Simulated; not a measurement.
## Run report: CdSe, single-point calculation

System: CdSe (Pm-3m, 2 atoms in the cell).
Method: DFT, r2SCAN, plane waves, PAW, no spin polarisation.

The structure was built on a prototype by a generator. The geometry comes from this level: r2SCAN. It belongs to a series of runs on one base structure; here: scf.occupations = cold 0.001. Figures and captions count atoms from 1; the log counts them from 0 in places.

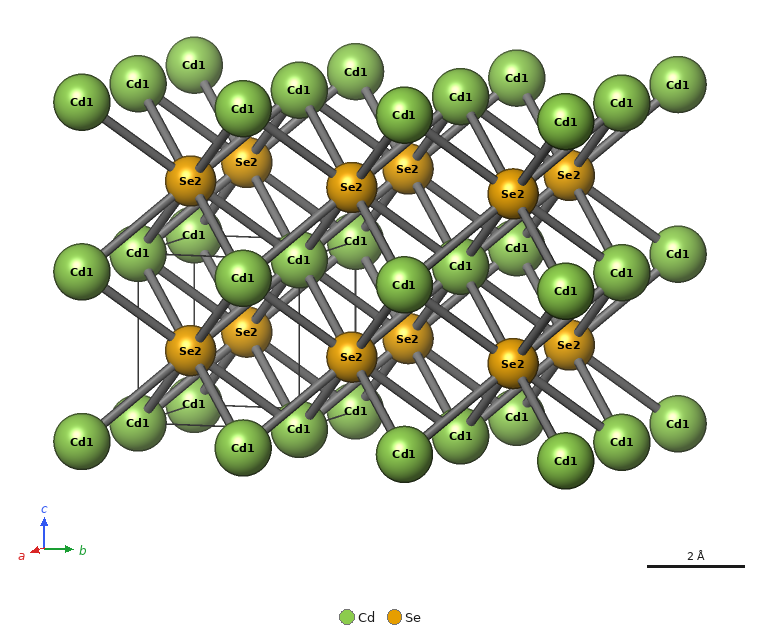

Fig. 1: The input geometry (ball-and-stick view of the cell of the calculation, repeated 2 × 3 × 2, seen slightly off an axis; atoms are numbered from 1 in the order of the input). An atom can appear more than once, as a periodic image. Near neighbours in the periodic cell (some may lie outside the picture): Cd has 8 Se at 3.06 Å; Se has 8 Cd at 3.06 Å.

Input:
```yaml
crystal:
  lattice:
    - [3.5331017334, 0.0, 0.0]
    - [0.0, 3.5331017334, 0.0]
    - [0.0, 0.0, 3.5331017334]
  atoms:
    - { symbol: Cd, position: [0.0, 0.0, 0.0] }
    - { symbol: Se, position: [0.5, 0.5, 0.5] }
kpoints:
  mp_grid: { grid: [6, 6, 6] }
hamiltonian:
  xc: r2scan
scf:
  occupations: { method: cold, width: 0.001 }
  n_extra_bands: 4
output:
  forces: true
  stress: true
  eigenvalues: true
```

Machine: 4 threads of Arm Neoverse N1, 112 GiB of memory available, shared host.

Launch command:
```bash
dft run input.yaml --threads 4 --pin off --max-ram 3686MiB --backend cpu --events-out ev --progress --plain --runs-dir out
```

What the program printed:
```
scf.n_extra_bands = 4 over 18 filled bands (N_el = 36.0): the run solves 22 bands
Engine: dft, aarch64-unknown-linux-gnu
Pseudopotentials: kind: paw
Pseudopotential: Cd, paw, valence charge 20, recommended cutoff 500 eV (meta_gga), Cd.paw
Pseudopotential: Se, paw, valence charge 16, recommended cutoff 500 eV (meta_gga), Se.paw
Functional definition: r2SCAN
  parameter k0 = 0.174
  parameter k1 = 0.065
  parameter a1 = 4.9479
  exchange = r2scan_x(k0 = k0, k1 = k1, a1 = a1)
  correlation = r2scan_c
Crystal: 2 atoms, lattice volume = 44.103 Å³
Basis set: ecut = 500 eV, 1141 PW (Γ), exchange–correlation on 108×108×108 points (64 copies of the dense FFT grid, shifted against one another)
Bands: 22, of which v1, the nominal top of the filled ones, is band 18 counted from 1 (17 counted from 0)
Symmetry: 48 space group operations
Space group: Pm-3m (ITA 221), of the structure as read, at distance tolerance 3.5e-5 Å
k-points: 20 of 216
Non-local potential: Cd, projectors of the file, l = 0: 3, l = 1: 2, l = 2: 2, l = 3: 1
Non-local potential: Se, projectors of the file, l = 0: 2, l = 1: 2, l = 2: 3, l = 3: 1
PAW form: soft (Blöchl's): semilocal exchange-correlation on the pseudo side does not see the compensation charge
PAW frozen core: Cd, regenerated for the run's functional (the file was generated under x = pbe(κ = 0.804, μ = 0.2195149727645171), c = pbe(β = 0.06672455060314922))
PAW frozen core: Se, regenerated for the run's functional (the file was generated under x = pbe(κ = 0.804, μ = 0.2195149727645171), c = pbe(β = 0.06672455060314922))
PAW one-centre angular grid: Cd, 590 points (default); XC on 160 Gauss nodes
PAW one-centre angular grid: Se, 590 points (default); XC on 160 Gauss nodes
Initial density: superposition of atomic densities (neutral atoms: chi_scale 0, normalization atom), corrected by the library's trained network
Initial wavefunctions: pseudopotential atomic-orbital guess
Functional: x = r2scan, c = r2scan; τ floored in thin density (d = 2e-4 eV/Å³)
SCF iter   1: F=—  HF=-13746.552358 eV  |F-HF|=—  |Δ(HF+E_count)|=         —  Δρ=1.57e-2  dr2=1.90e-1  dr2_τ=2.14e-2  ethr=1.77e-3  ⟨swp⟩=5.3  Hψ=1886  notcnv=0
preconditioner: auto → Kerker (q_TF=auto, 2.638 Å⁻¹)  [metal: Δε(μ)=0.031 eV  Ē_g=12.823 eV  σ=0.001 eV  W_gap=0.42  n_scr=18 (ndim 8)  ℏωp=23.7 eV  f_vac=0.000  D(μ)=77.25/eV (n_scr^D=4168)]
SCF iter   2: F=—  HF=-13746.530475 eV  |F-HF|=—  |Δ(HF+E_count)|=   2.19e-2  S|Δr|=    0.00e0  Δρ=9.58e-3  dr2=7.51e-2  dr2_τ=1.73e-3  ethr=5.27e-4  ⟨swp⟩=2.0  Hψ=681  notcnv=0
SCF iter   3: F=—  HF=-13746.524864 eV  |F-HF|=—  |Δ(HF+E_count)|=   5.61e-3  S|Δr|=    0.00e0  Δρ=5.17e-3  dr2=1.52e-2  dr2_τ=1.06e-3  ethr=2.09e-4  ⟨swp⟩=2.3  Hψ=638  notcnv=0
SCF iter   4: F=—  HF=-13746.523285 eV  |F-HF|=—  |Δ(HF+E_count)|=   1.58e-3  S|Δr|=    0.00e0  Δρ=2.21e-3  dr2=4.89e-3  dr2_τ=2.02e-4  ethr=4.23e-5  ⟨swp⟩=2.0  Hψ=574  notcnv=0
SCF iter   5: F=—  HF=-13746.523908 eV  |F-HF|=—  |Δ(HF+E_count)|=   6.23e-4  S|Δr|=    0.00e0  Δρ=3.69e-3  dr2=1.19e-2  dr2_τ=5.27e-4  ethr=1.36e-5  ⟨swp⟩=2.0  Hψ=579  notcnv=0  recentre
SCF iter   6: F=—  HF=-13746.523172 eV  |F-HF|=—  |Δ(HF+E_count)|=   7.36e-4  S|Δr|=    0.00e0  Δρ=1.84e-3  dr2=3.41e-3  dr2_τ=4.49e-5  ethr=1.36e-5  ⟨swp⟩=2.0  Hψ=541  notcnv=0
SCF iter   7: F=—  HF=-13746.523055 eV  |F-HF|=—  |Δ(HF+E_count)|=   1.17e-4  S|Δr|=    0.00e0  Δρ=2.95e-3  dr2=8.18e-3  dr2_τ=2.40e-4  ethr=9.48e-6  ⟨swp⟩=2.0  Hψ=512  notcnv=0  recentre
SCF iter   8: F=—  HF=-13746.523036 eV  |F-HF|=—  |Δ(HF+E_count)|=   1.91e-5  S|Δr|=    0.00e0  Δρ=1.24e-3  dr2=1.49e-3  dr2_τ=1.78e-5  ethr=9.48e-6  ⟨swp⟩=1.4  Hψ=449  notcnv=0
SCF iter   9: F=—  HF=-13746.522969 eV  |F-HF|=—  |Δ(HF+E_count)|=   6.71e-5  S|Δr|=    0.00e0  Δρ=2.59e-4  dr2=6.25e-5  dr2_τ=4.08e-6  ethr=4.13e-6  ⟨swp⟩=1.1  Hψ=442  notcnv=0
SCF iter  10: F=—  HF=-13746.522980 eV  |F-HF|=—  |Δ(HF+E_count)|=   1.06e-5  S|Δr|=    0.00e0  Δρ=7.38e-4  dr2=5.15e-4  dr2_τ=1.50e-5  ethr=1.74e-7  ⟨swp⟩=1.9  Hψ=493  notcnv=0
SCF iter  11: F=—  HF=-13746.522983 eV  |F-HF|=—  |Δ(HF+E_count)|=   3.31e-6  S|Δr|=    0.00e0  Δρ=1.14e-3  dr2=1.23e-3  dr2_τ=4.03e-5  ethr=1.74e-7  ⟨swp⟩=2.0  Hψ=500  notcnv=0  recentre
SCF iter  12: F=—  HF=-13746.522975 eV  |F-HF|=—  |Δ(HF+E_count)|=   7.94e-6  S|Δr|=    0.00e0  Δρ=4.60e-4  dr2=1.99e-4  dr2_τ=9.44e-6  ethr=1.74e-7  ⟨swp⟩=1.0  Hψ=440  notcnv=0
SCF iter  13: F=—  HF=-13746.522973 eV  |F-HF|=—  |Δ(HF+E_count)|=   1.85e-6  S|Δr|=    0.00e0  Δρ=1.12e-4  dr2=1.18e-5  dr2_τ=3.26e-6  ethr=1.74e-7  ⟨swp⟩=1.9  Hψ=465  notcnv=0
SCF iter  14: F=—  HF=-13746.522974 eV  |F-HF|=—  |Δ(HF+E_count)|=   6.21e-7  S|Δr|=    0.00e0  Δρ=1.27e-4  dr2=1.52e-5  dr2_τ=9.70e-7  ethr=3.27e-8  ⟨swp⟩=1.6  Hψ=455  notcnv=0
SCF iter  15: F=—  HF=-13746.522974 eV  |F-HF|=—  |Δ(HF+E_count)|=   1.01e-7  S|Δr|=    0.00e0  Δρ=2.24e-5  dr2=4.76e-7  dr2_τ=1.52e-7  ethr=3.27e-8  ⟨swp⟩=1.0  Hψ=440  notcnv=0
SCF iter  16: F=—  HF=-13746.522974 eV  |F-HF|=—  |Δ(HF+E_count)|=   2.77e-8  S|Δr|=    0.00e0  Δρ=1.34e-5  dr2=1.67e-7  dr2_τ=1.52e-8  ethr=1.32e-9  ⟨swp⟩=1.0  Hψ=440  notcnv=0
SCF iter  17: F=—  HF=-13746.522974 eV  |F-HF|=—  |Δ(HF+E_count)|=   1.83e-9  S|Δr|=    0.00e0  Δρ=1.66e-5  dr2=2.62e-7  dr2_τ=1.59e-8  ethr=2.78e-10  ⟨swp⟩=3.0  Hψ=1200  notcnv=0
SCF iter  18: F=—  HF=-13746.522974 eV  |F-HF|=—  |Δ(HF+E_count)|=   1.71e-9  S|Δr|=    0.00e0  Δρ=2.17e-5  dr2=4.46e-7  dr2_τ=6.20e-9  ethr=4.63e-10  ⟨swp⟩=1.0  Hψ=440  notcnv=0
SCF iter  19: F=—  HF=-13746.522974 eV  |F-HF|=—  |Δ(HF+E_count)|=   2.19e-9  S|Δr|=    0.00e0  Δρ=2.63e-5  dr2=6.51e-7  dr2_τ=1.21e-8  ethr=4.63e-10  ⟨swp⟩=1.0  Hψ=440  notcnv=0
SCF iter  20: F=—  HF=-13746.522974 eV  |F-HF|=—  |Δ(HF+E_count)|=  9.19e-10  S|Δr|=    0.00e0  Δρ=2.79e-5  dr2=7.33e-7  dr2_τ=1.56e-8  ethr=4.63e-10  ⟨swp⟩=1.0  Hψ=440  notcnv=0
SCF iter  21: F=—  HF=-13746.522974 eV  |F-HF|=—  |Δ(HF+E_count)|=   4.89e-9  S|Δr|=    0.00e0  Δρ=3.68e-5  dr2=1.27e-6  dr2_τ=3.02e-8  ethr=4.63e-10  ⟨swp⟩=1.0  Hψ=440  notcnv=0
SCF iter  22: F=—  HF=-13746.522974 eV  |F-HF|=—  |Δ(HF+E_count)|=   1.01e-8  S|Δr|=    0.00e0  Δρ=1.18e-5  dr2=1.32e-7  dr2_τ=2.89e-9  ethr=4.63e-10  ⟨swp⟩=1.0  Hψ=440  notcnv=0
SCF iter  23: F=-13746.522974 eV  HF=-13746.522974 eV  |F-HF|=5.98e-8  |Δ(HF+E_count)|=  3.97e-10  S|Δr|=    0.00e0  Δρ=9.12e-6  dr2=7.85e-8  dr2_τ=1.90e-9  ethr=2.78e-10  ⟨swp⟩=2.0  Hψ=803  notcnv=0
SCF 1 converged in 23 iterations: F = -13746.522974 eV  dr2 = 7.85e-8
  greatest PAW one-centre occupation: 1.002 electrons in one spin orbital (limit 2), on the Cd atom at site 0 (counted from 0), in its partial waves of l = 1
```

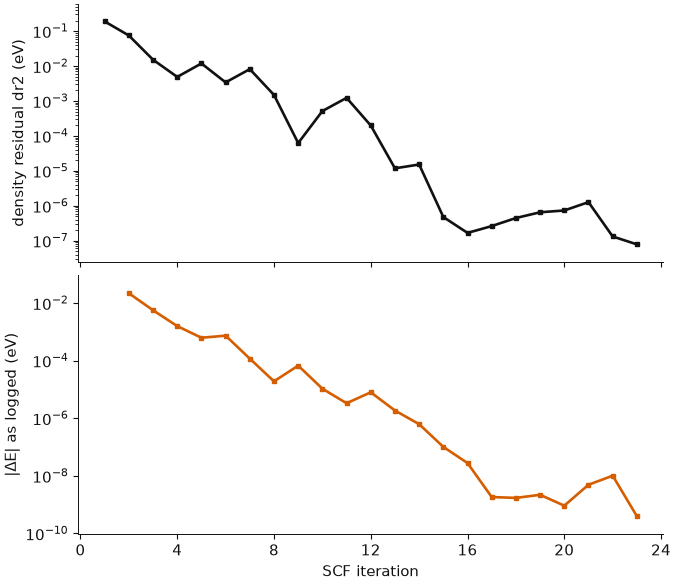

Fig. 2: Convergence of the self-consistent field: density residual dr2 and size of the energy change against the SCF iteration. The residual falls unevenly and jumps up by a factor of two or more 4 times on the way down.

```
SCF converged after 23 iterations
Stability not checked: this state was not tested for a lower state beside it, because cold or Methfessel-Paxton smearing, or corrected tetrahedra, fill the levels in a way that the test cannot read (fill_not_monotonic; see scf.lower_state_search)
Free energy (F): -13746.522974 eV
Harris-Foulkes:  -13746.522974 eV  (|F-HF|=5.98e-8)
Internal energy: -13746.522943 eV  (E = F + TS)
E sigma→0 (E₀):  -13746.522963 eV
Entropy (-TS):   -0.000030 eV (-0.015 meV/atom)
Fermi energy:    11.752778 eV
--- Per-component energies (eV) ---
  E_band       = -798.592545
  E_kinetic    = 624.392444
  E_local      = -5164.478965  (includes V_loc(G=0)·N_el)
  E_nonlocal   = -559.838617
  E_hartree    = 2492.991444
  E_xc         = -266.224301
  E_vxc        = -350.477506  (∫ρ·V_xc dr)
  E_paw        = -6032.220823  (= ΣΔE_a)
  E_vpaw       = -356.289527  (= ΣTr[D̂ρ^β])
  E_aug_tail   = -0.000196  (compensation charges beyond the density's cutoff)
  E_vtau       = 22.118555  (kinetic-family band-sum trace: ∫τ·v_τ [+ j·A + Jᵃ·Aᵃ] dr)
  E_ewald      = -4838.814387
  E_core_change = -2.329541  (= ΣΔE_core)
  E_smearing   = -0.000030  (= −TS)
  E_closure    = 0.000000  (closes the sum)
  Σ components = -13746.522974   (vs F -13746.522974, Δ=0.00e0)
--- Forces (eV/Å), atoms counted from 1 ---
  atom   1  Cd     0.00000000    -0.00000000    -0.00000000
  atom   2  Se     0.00000000    -0.00000000    -0.00000000
  max |Σ_I F_I| component: 1.91e-29 eV/Å
--- Stress (GPa, compression-positive) ---
       -0.019448      -0.000000       0.000000
       -0.000000      -0.019448       0.000000
       -0.000000       0.000000      -0.019448
  P = ⅓ Tr σ = -0.0194 GPa (-0.194 kbar)
--- Band table (eV; the first three rows and the last of 20) ---
  k-point 0: bands = ["-93.9790", "-54.1409", "-54.1409", "-54.1409", "-36.2875", "-36.2875", "-36.2874", "-36.2874", "-36.2874", "-2.4784", "2.3415", "2.3415", "2.7661", "2.7661", "2.7661", "10.4290", "10.4290", "10.4290", "10.5683", "18.2775", "18.2775", "23.1777"]
  k-point 1: bands = ["-93.9789", "-54.1417", "-54.1408", "-54.1408", "-36.2875", "-36.2875", "-36.2875", "-36.2874", "-36.2870", "-2.2812", "2.3525", "2.4038", "2.7120", "2.7120", "2.7706", "8.1758", "10.7047", "10.7047", "12.3477", "18.4462", "19.0562", "21.7209"]
  k-point 2: bands = ["-93.9789", "-54.1433", "-54.1407", "-54.1407", "-36.2877", "-36.2877", "-36.2874", "-36.2874", "-36.2861", "-1.8180", "2.3746", "2.4953", "2.6083", "2.6083", "2.7795", "6.2442", "11.3389", "11.3389", "13.7706", "17.8099", "18.8804", "19.6329"]
  k-point 19: bands = ["-93.9786", "-54.1436", "-54.1436", "-54.1436", "-36.2882", "-36.2882", "-36.2882", "-36.2847", "-36.2847", "-0.2018", "2.2304", "2.2304", "2.2304", "2.9196", "2.9196", "9.3443", "9.3443", "9.3443", "13.4298", "13.4298", "13.4298", "13.7293"]
```

Key numbers:

```tsv
quantity	value
outcome	converged
space group (tolerance 0.01 Å)	Pm-3m (221)
electrons treated	36
free energy	−13746.5230 eV
Fermi energy	11.753 eV
band gap	none (metallic)
pressure	−0.02 GPa
largest force (length of the vector)	under 0.001 eV/Å
wall time	3.1 s (CPU time 11 s)
peak memory	0.39 GiB
```

Notes:

Settings chosen away from the usual ones: scf.occupations = cold 0.001.
